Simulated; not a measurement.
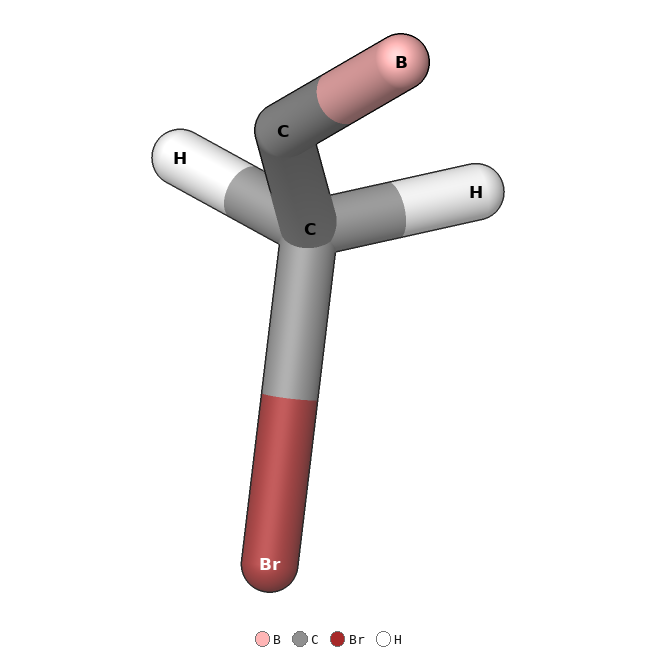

The computed structure is the end point of a PBE0-D4/def2-TZVP optimisation. No frequency run is at hand to confirm it as a minimum. Properties computed with RKS PBE0-D4/def2-TZVPP.

What is the LUMO energy (Kohn–Sham orbital)?

−5.16 eV.

Give the HOMO energy (Kohn–Sham orbital) at this level.

−7.21 eV.

Timing: the PBE0-D4/def2-TZVPP run behind this (6 atoms in its input) took 3.3 s of wall time on 2 threads of AMD EPYC 7B13. The host was shared, and the program was a development build.
